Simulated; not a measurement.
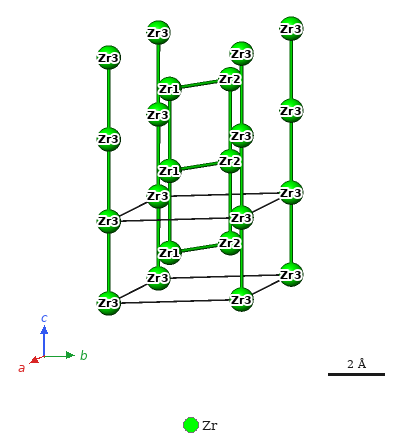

**Figure 1.** The starting structure (ball-and-stick view of the cell of the calculation, repeated 1 × 1 × 3, seen slightly off an axis; atoms are numbered from 1 in the order of the input).

## Geometry relaxation of Zr

System: Zr (P6/mmm, 3 atoms in the cell).
Method: DFT, PBE, plane waves, PAW, no spin polarisation.

The structure was built on a prototype by a generator; it need not be a known phase. Figures and captions count atoms from 1; the log counts them from 0 in places.

Input file
```yaml
crystal:
  lattice:
    - [4.8378705059, 0.0, 0.0]
    - [-2.418935253, 4.1897187583, 0.0]
    - [0.0, 0.0, 3.0167792342]
  atoms:
    - { symbol: Zr, position: [0.6666666667, 0.3333333333, 0.5] }
    - { symbol: Zr, position: [0.3333333333, 0.6666666667, 0.5] }
    - { symbol: Zr, position: [0.0, 0.0, 0.0] }
basis:
  ecutwfc: 420
kpoints:
  mp_grid: { grid: [6, 6, 6] }
hamiltonian:
  xc: pbe
scf:
  occupations: { method: fermi_dirac, width: 0.15 }
output:
  forces: true
  stress: true
  eigenvalues: true
  write_density: true
  write_potential: true
  elf: true
  volumetric_format: npy
relax:
  adjacent_minimum: "off"
  f_tol: 0.01
  max_steps: 30
  cell: { stress_tol: 0.1, fix: [volume] }
```

Launched with:
```bash
dft run input.yaml --threads 1 --pin off --max-ram 2560MiB --backend cpu --events-out ev --progress --plain --runs-dir out
```

Output
```
band count auto-derived: 23 (N_el = 36.0; filled up to band 18; 22 by the electrons, moments and atoms)
Engine: dft, aarch64-unknown-linux-gnu
Pseudopotentials: kind: paw
Pseudopotential: Zr, paw, valence charge 12, recommended cutoff 420 eV (normal), Zr.paw
Functional definition: PBE
  parameter kappa = 0.804
  parameter beta = 0.06672455060314922
  exchange = pbe_x(kappa = kappa, mu = beta*pi^2/3)
  correlation = pbe_c(beta = beta)
Crystal: 3 atoms, lattice volume = 61.148 Å³
Basis set: ecut = 420 eV, 1181 PW (Γ), exchange–correlation on 72×72×48 points (8 copies of the dense FFT grid, shifted against one another)
Bands: 23, of which v1, the nominal top of the filled ones, is band 18 counted from 1 (17 counted from 0)
Symmetry: 24 space group operations
Space group: P6/mmm (ITA 191), of the structure as read, at distance tolerance 3.9e-5 Å
k-points: 28 of 216
Non-local potential: Zr, projectors of the file, l = 0: 3, l = 1: 2, l = 2: 2, l = 3: 2
PAW form: soft (Blöchl's): semilocal exchange-correlation on the pseudo side does not see the compensation charge
PAW one-centre angular grid: Zr, 590 points (default); XC on 64 Gauss nodes
Initial density: superposition of atomic densities (neutral atoms: chi_scale 0, normalization atom), corrected by the library's trained network
Initial wavefunctions: pseudopotential atomic-orbital guess
Functional: x = pbe(κ = 0.804, μ = 0.2195149727645171), c = pbe(β = 0.06672455060314922)
SCF iter   1: F=—  HF=-12551.280974 eV  |F-HF|=—  |Δ(HF+E_count)|=         —  Δρ=8.26e-3  dr2=1.09e-1  ethr=1.77e-3  ⟨swp⟩=4.6  Hψ=2325  notcnv=0
preconditioner: auto → none  [metal: Δε(μ)=0.084 eV  Ē_g=3.236 eV  σ=0.150 eV  W_gap=0.14  n_scr=8 (ndim 8)  ℏωp=16.4 eV  f_vac=0.000  D(μ)=2.68/eV (n_scr^D=26)  sad-step TF]
SCF iter   2: F=—  HF=-12551.274783 eV  |F-HF|=—  |Δ(HF+E_count)|=   6.19e-3  Δρ=6.08e-3  dr2=6.24e-2  ethr=3.02e-4  ⟨swp⟩=1.0  Hψ=868  notcnv=0
SCF iter   3: F=—  HF=-12551.265973 eV  |F-HF|=—  |Δ(HF+E_count)|=   8.81e-3  Δρ=9.70e-4  dr2=3.59e-4  ethr=1.73e-4  ⟨swp⟩=2.0  Hψ=787  notcnv=0
SCF iter   4: F=—  HF=-12551.266009 eV  |F-HF|=—  |Δ(HF+E_count)|=   3.59e-5  Δρ=2.52e-4  dr2=6.34e-5  ethr=9.98e-7  ⟨swp⟩=2.1  Hψ=1053  notcnv=0
SCF iter   5: F=—  HF=-12551.265993 eV  |F-HF|=—  |Δ(HF+E_count)|=   1.56e-5  Δρ=5.75e-5  dr2=2.34e-6  ethr=1.76e-7  ⟨swp⟩=2.6  Hψ=1081  notcnv=0
SCF iter   6: F=—  HF=-12551.265993 eV  |F-HF|=—  |Δ(HF+E_count)|=   1.99e-7  Δρ=1.43e-5  dr2=2.43e-7  ethr=6.49e-9  ⟨swp⟩=2.3  Hψ=1139  notcnv=0
SCF iter   7: F=-12551.265993 eV  HF=-12551.265993 eV  |F-HF|=4.76e-9  |Δ(HF+E_count)|=   3.47e-8  Δρ=3.32e-6  dr2=8.27e-9  ethr=2.78e-10  ⟨swp⟩=7.1  Hψ=3649  notcnv=0
the search or the solves at the SCF's close seem to have found levels that the self-consistency loop had missed (the run counts 3). By its estimate they hold 2.00e-8 electrons. The energies and the density leave them out; if the run goes on with those levels, later outputs use occupations computed again with them
SCF 1 converged in 7 iterations: F = -12551.265993 eV  dr2 = 8.27e-9
  greatest PAW one-centre occupation: 0.996 electrons in one spin orbital (limit 2), on the Zr atom at site 1 (counted from 0), in its partial waves of l = 0
relax step   1: F+E_penalty+E_count = -12551.26599307 eV  Δ(F+E_penalty+E_count) = +0.000e0 eV  max|allowed force component| = 1.295e-16 eV/Å  Δτ_max = 0.0000 Å  P = +15.005 GPa  Ω = 61.148 Å³  fix = [volume]  reactions: volume +15.005 GPa  (7 SCF iters, dr2 threshold 1.00e-7 eV, accepted)
Initial density: handed on by an earlier stage of this run
Initial wavefunctions: pseudopotential atomic-orbital guess (no wavefunctions were taken with the density)
iter 1 solved again at ethr=4.31e-8 eV; its pass at ethr=3.10e-3 eV (dr2=1.55e-5 eV) is discarded
SCF iter   1: F=—  HF=-12551.265999 eV  |F-HF|=—  |Δ(HF+E_count)|=         —  Δρ=3.35e-6  dr2=8.42e-9  ethr=4.31e-8  ⟨swp⟩=3.0  Hψ=4374  notcnv=0
preconditioner: auto → none  [metal: Δε(μ)=0.033 eV  Ē_g=3.229 eV  σ=0.150 eV  W_gap=0.05  n_scr=8 (ndim 8)  ℏωp=16.4 eV  f_vac=0.000  D(μ)=2.85/eV (n_scr^D=26)]
SCF iter   2: F=—  HF=-12551.265993 eV  |F-HF|=—  |Δ(HF+E_count)|=   5.81e-6  Δρ=1.54e-6  dr2=5.65e-10  ethr=2.34e-11  ⟨swp⟩=2.4  Hψ=1038  notcnv=0
SCF iter   3: F=—  HF=-12551.265993 eV  |F-HF|=—  |Δ(HF+E_count)|=  3.73e-10  Δρ=6.64e-7  dr2=1.44e-10  ethr=1.57e-12  ⟨swp⟩=2.1  Hψ=1121  notcnv=0
iter 4 did not close the SCF: its close was put off for the readings that it lacked (scf_convergence_deferred on its scf_iter line)
SCF iter   4: F=-12551.265993 eV  HF=-12551.265993 eV  |F-HF|=0.00e0  |Δ(HF+E_count)|=  8.91e-11  Δρ=6.25e-8  dr2=1.18e-12  ethr=1.00e-12  ⟨swp⟩=1.1  Hψ=646  notcnv=0
iter 5 did not close the SCF: its close was put off for the readings that it lacked (scf_convergence_deferred on its scf_iter line)
SCF iter   5: F=-12551.265993 eV  HF=-12551.265993 eV  |F-HF|=1.82e-12  |Δ(HF+E_count)|=    0.00e0  Δρ=9.78e-9  dr2=4.69e-14  ethr=1.00e-12  ⟨swp⟩=1.0  Hψ=644  notcnv=0
iter 6 did not close the SCF: its close was put off for the readings that it lacked (scf_convergence_deferred on its scf_iter line)
SCF iter   6: F=-12551.265993 eV  HF=-12551.265993 eV  |F-HF|=3.64e-12  |Δ(HF+E_count)|=  5.46e-12  Δρ=2.36e-9  dr2=2.24e-15  ethr=1.00e-12  ⟨swp⟩=1.0  Hψ=644  notcnv=0
iter 7 did not close the SCF: its close was put off for the readings that it lacked (scf_convergence_deferred on its scf_iter line)
SCF iter   7: F=-12551.265993 eV  HF=-12551.265993 eV  |F-HF|=1.82e-12  |Δ(HF+E_count)|=  5.46e-12  Δρ=3.89e-10  dr2=1.05e-16  ethr=1.00e-12  ⟨swp⟩=1.0  Hψ=644  notcnv=0
SCF iter   8: F=-12551.265993 eV  HF=-12551.265993 eV  |F-HF|=1.82e-12  |Δ(HF+E_count)|=    0.00e0  Δρ=8.95e-11  dr2=8.27e-18  ethr=1.00e-12  ⟨swp⟩=2.0  Hψ=1556  notcnv=0
SCF 2 converged in 8 iterations: F = -12551.265993 eV  dr2 = 8.27e-18
relax step   2: F+E_penalty+E_count = -12551.26599308 eV  Δ(F+E_penalty+E_count) = -5.288e-9 eV  max|allowed force component| = 1.234e-16 eV/Å  Δτ_max = 0.0000 Å  P = +15.005 GPa  Ω = 61.148 Å³  fix = [volume]  reactions: volume +15.005 GPa  stress off target by 5.87e-2 GPa on what of the cell is left free  SCF on the basis re-selected at this cell (its energy is not comparable with the rows above)  (8 SCF iters)
```

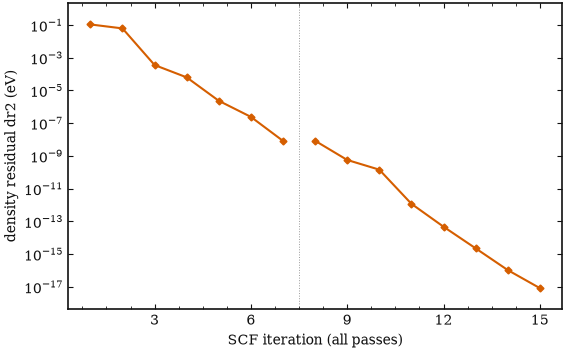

**Figure 2.** Convergence of the self-consistent field: density residual dr2 against the SCF iteration. The dotted lines part the SCF passes of the relaxation: geometry steps, rejected trials and re-solves on a re-selected basis. The passes take 7 and 8 iterations.

```
basis re-selected at this cell: Δ(F+E_penalty+E_count) = -5.288e-9 eV, ΔP = -0.000 GPa vs the last step (what re-selecting the basis moved, of the pressure what is left beyond the Pulay correction that the steps carried, after the strain that the cell walked since its last selection, with what the two solves' SCF thresholds leave and, on support functions, any second-order correction that the steps lacked; it is no measure of the basis error at this ecutwfc). This SCF's stress stands 5.87e-2 GPa from its target on what of the cell is left free (relax.cell.stress_tol is 1.00e-1 GPa) and its largest allowed force component is 1.23e-16 eV/Å (relax.f_tol is 1.00e-2 eV/Å): within both
SCF converged after 8 iterations
Free energy (F): -12551.265993 eV
Harris-Foulkes:  -12551.265993 eV  (|F-HF|=1.82e-12)
Internal energy: -12551.049035 eV  (E = F + TS)
E sigma→0 (E₀):  -12551.157514 eV
Entropy (-TS):   -0.216958 eV (-72.319 meV/atom)
Fermi energy:    16.088081 eV
--- Per-component energies (eV) ---
  E_band       = -205.886089
  E_kinetic    = 1010.506347
  E_local      = -1701.982230  (includes V_loc(G=0)·N_el)
  E_nonlocal   = 243.512175
  E_hartree    = 531.554565
  E_xc         = -488.787257
  E_vxc        = -578.012730  (∫ρ·V_xc dr)
  E_paw        = -8863.472301  (= ΣΔE_a)
  E_vpaw       = -243.018857  (= ΣTr[D̂ρ^β])
  E_aug_tail   = 0.000075  (compensation charges beyond the density's cutoff)
  E_ewald      = -3282.380410
  E_smearing   = -0.216958  (= −TS)
  E_closure    = -0.000000  (closes the sum)
  Σ components = -12551.265993   (vs F -12551.265993, Δ=0.00e0)
--- Forces (eV/Å), atoms counted from 1 ---
  atom   1  Zr    -0.00000000    -0.00000000     0.00000000
  atom   2  Zr     0.00000000     0.00000000     0.00000000
  atom   3  Zr    -0.00000000     0.00000000     0.00000000
  max |Σ_I F_I| component: 1.85e-17 eV/Å
--- Stress (GPa, compression-positive) ---
       15.034532      -0.000000       0.000000
       -0.000000      15.034532       0.000000
        0.000000       0.000000      14.946551
  P = ⅓ Tr σ = 15.0052 GPa (150.052 kbar)
--- Band table (eV; the first three rows and the last of 28) ---
  k-point 0: bands = ["-32.4196", "-32.1766", "-31.9252", "-10.8203", "-10.8203", "-10.6410", "-10.6410", "-10.0651", "-9.7157", "-9.6031", "-9.5574", "-9.5574", "10.4785", "13.3481", "15.7100", "15.7100", "15.7441", "15.7441", "15.9636", "17.0188", "17.9202", "17.9202", "18.6183"]
  k-point 1: bands = ["-32.3821", "-32.1663", "-31.9025", "-10.7882", "-10.7882", "-10.5794", "-10.5794", "-10.2767", "-9.9799", "-9.8166", "-9.5747", "-9.5747", "11.1612", "14.1077", "14.8754", "14.8754", "15.2265", "15.2265", "17.1076", "17.8134", "17.8134", "17.8243", "18.3710"]
  k-point 2: bands = ["-32.2981", "-32.1539", "-31.8566", "-10.7230", "-10.7230", "-10.6628", "-10.4969", "-10.4424", "-10.4424", "-10.2250", "-9.6227", "-9.6227", "12.7622", "13.6447", "13.6447", "14.3344", "14.3344", "15.2549", "17.7512", "17.7512", "17.9673", "17.9673", "20.1562"]
  k-point 27: bands = ["-32.2445", "-31.9980", "-31.9980", "-11.1890", "-10.7907", "-10.7907", "-10.4242", "-10.1815", "-10.1815", "-10.1797", "-10.1797", "-9.4821", "12.6865", "14.4573", "14.4573", "14.8942", "14.9842", "14.9842", "16.6841", "16.6841", "17.1795", "17.1795", "19.0660"]
--- Relaxed structure (1 steps of the walk, 1 accepted, 1 SCFs on fresh bases) ---
  F+E_penalty+E_count = -12551.26599308 eV   max|allowed force component| = 1.234e-16 eV/Å   (the final SCF, on the basis selected at the relaxed cell)
  cell:  # Å, volume = 61.1481 Å³
    - [4.83787050588333, 2.886752431384827e-11, 0.0]
    - [-2.418935252966665, 4.189718758300003, 0.0]
    - [0.0, 0.0, 3.0167792342]
  atoms:
    - { symbol: Zr, position: [0.6666666666666667, 0.3333333333333333, 0.5] }
    - { symbol: Zr, position: [0.3333333333333333, 0.6666666666666666, 0.5] }
    - { symbol: Zr, position: [0.0, 0.0, 0.0] }
```

Trajectory as extended XYZ (Å, eV, eV/Å), 2 frames, from step=1 to step=2
```
3
Lattice="4.8379 0.0000 0.0000 -2.4189 4.1897 0.0000 0.0000 0.0000 3.0168" Properties=species:S:1:pos:R:3:forces:R:3 step=1 energy=-12551.26599 pressure_GPa=15.01
Zr    2.4189    1.3966    1.5084    0.0000   0.0000   0.0000
Zr    0.0000    2.7931    1.5084    0.0000   0.0000   0.0000
Zr    0.0000    0.0000    0.0000    0.0000   0.0000   0.0000
3
Lattice="4.8379 0.0000 0.0000 -2.4189 4.1897 0.0000 0.0000 0.0000 3.0168" Properties=species:S:1:pos:R:3:forces:R:3 step=2 energy=-12551.26599 pressure_GPa=15.01
Zr    2.4189    1.3966    1.5084    0.0000   0.0000   0.0000
Zr    0.0000    2.7931    1.5084    0.0000   0.0000   0.0000
Zr    0.0000    0.0000    0.0000    0.0000   0.0000   0.0000
```

Results in brief

| quantity | value |
| --- | --- |
| outcome | converged |
| space group (tolerance 0.01 Å) | P6/mmm (191) |
| electrons treated | 36 |
| free energy | −12551.2660 eV |
| Fermi energy | 16.088 eV |
| gap on the k-point mesh | none (metallic) |
| pressure | 15.01 GPa |
| final volume | 61.15 Å³ |
| largest force (length of the vector) at the end | under 0.001 eV/Å |
| final cell | a = 4.838 Å, b = 4.838 Å, c = 3.017 Å, α = 90.00°, β = 90.00°, γ = 120.00° |
| hardware | 1 thread of Arm Neoverse N1, 24 GiB of memory available, shared host |
| wall time | 10 s |
| peak memory | 0.34 GiB |

Settings chosen away from the usual ones: volume x 0.88, shape and atoms relaxed. These settings are looser than, or depart from, a standard set-up, so the numbers are not reference values for this system. Results for this metal are sensitive to the k-point mesh.
